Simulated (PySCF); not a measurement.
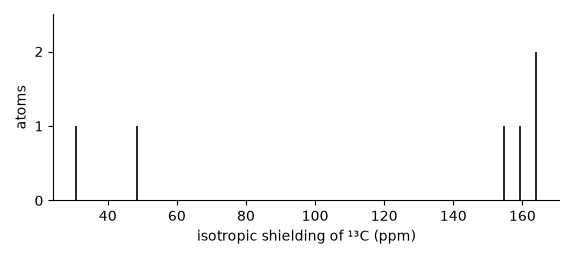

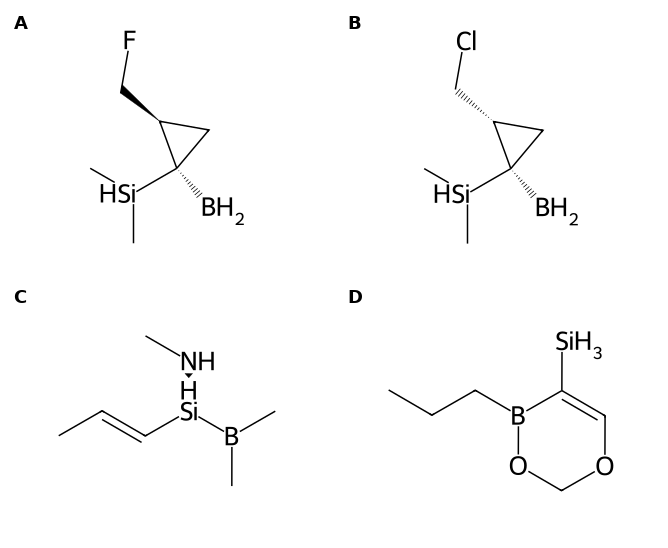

The sticks are computed shieldings of one of the molecules, for one fixed geometry (GFN2-xTB) with near-equal lines merged to their mean. Low shielding means a high chemical shift. Method: GIAO PBE0/pcSseg-1 NMR shielding, non-relativistic, gas phase (PySCF 2.14.0).

**Which molecule gives this pattern?**

C, `C/C=C/[Si@@H](NC)B(C)C`. Its 6 C atoms give lines at 30.9, 48.3, 154.7, 159.3, 164.1 (2 atoms) ppm.

The geometry is semi-empirical. Around B, Si such bond lengths and angles can be off by a tenth of an ångström or more and by several degrees, and values that hang on the shape move with them.

Time and hardware: 4 timed runs behind this (PBE0/pcSseg-1 NMR shielding; inputs of 23 to 25 atoms) needed 85 s to 2.2 min of wall time each, on one thread of Arm Neoverse N1. The hosts were shared with other jobs.
